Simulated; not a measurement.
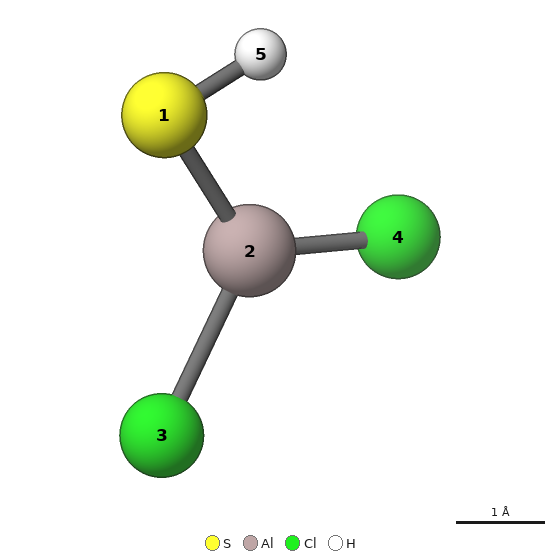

The picture comes from a calculation with the program.

The view is orthographic, and the bar gives the scale. Geometry: atoms displaced at random (about 0.12 Å) from a stationary point of PBE0-D4.

Reconstruct the coordinates (Å) as seen: x to the right, y up, z towards the viewer, origin at the mean of the atomic positions.

```xyz
5
AlCl2HS
S   -0.94   1.18   0.88
Al   0.03  -0.37  -0.14
Cl  -0.97  -2.48  -0.19
Cl   1.73  -0.21  -1.20
H    0.16   1.87   0.65
```

Run time: the PBE-D4/def2-TZVPP run behind this (5 atoms in its input) needed 2.4 s (wall time) on 4 threads of Arm Neoverse N1. The host was shared with other jobs. The program was a development build.
